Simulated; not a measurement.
Input file:

```
crystal:
  periodic: [false, false, false]
  atoms:
    - {symbol: C, position_ang: [-0.309639, -0.401051, -0.371468]}
    - {symbol: Cl, position_ang: [2.627134, 0.822486, 0.112181]}
    - {symbol: Cl, position_ang: [0.834024, -1.270900, 2.507937]}
    - {symbol: Sn, position_ang: [1.535837, -1.657671, -0.088248]}
    - {symbol: Sn, position_ang: [0.180648, 1.058034, 1.270417]}
    - {symbol: H, position_ang: [-1.245163, -0.965917, -0.175533]}
    - {symbol: H, position_ang: [-0.349924, 0.079236, -1.371654]}
basis:
  gaussian:
    orbitals: def2-TZVPD
hamiltonian:
  xc: pbe0
output: {forces: true, orbitals: {seedname: orbitals}}
```

Launched as:

```sh
dft run input.yaml --threads 2 --pin off --max-ram 4350MiB --events-out events.jsonl --progress --plain --runs-dir runs
```

Geometry: BLYP-D3(BJ)/def2-SVP; core potentials replace the inner electrons of Sn.

These are results of an electronic-structure code, isolated molecule in a Gaussian basis; Kohn-Sham density functional theory, functional PBE0, not measurements.

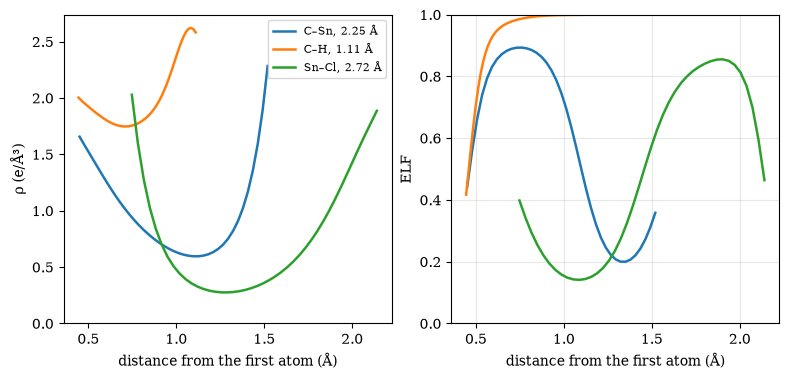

CH$_{2}$Cl$_{2}$Sn$_{2}$. Electron density and electron localisation function along straight lines between neighbouring atoms. The curves leave out the atomic cores.

What can be read from the curves?

C–Sn (2.25 Å): the density is about 0.6 e/Å³ at the midpoint; the ELF peaks at about 0.90 in the valence shell of C, 0.8 Å from its nucleus, and drops to about 0.20 between the two atoms.
C–H (1.11 Å): the density is about 1.9 e/Å³ at the midpoint; the ELF climbs to about 1 towards the hydrogen, as it does in any bond to H; an ordinary covalent bond to hydrogen.
Sn–Cl (2.72 Å): ρ is about 0.29 e/Å³ halfway; the ELF peaks at about 0.85 in the valence shell of Cl, 0.8 Å from its nucleus, and drops to about 0.15 between the two atoms.

Run time: the run behind this (7 atoms in its input) took 16 s of wall time on 2 threads of Intel Xeon Platinum 8488C (Sapphire Rapids). The host was shared, so the time is rough. The program was a development build.
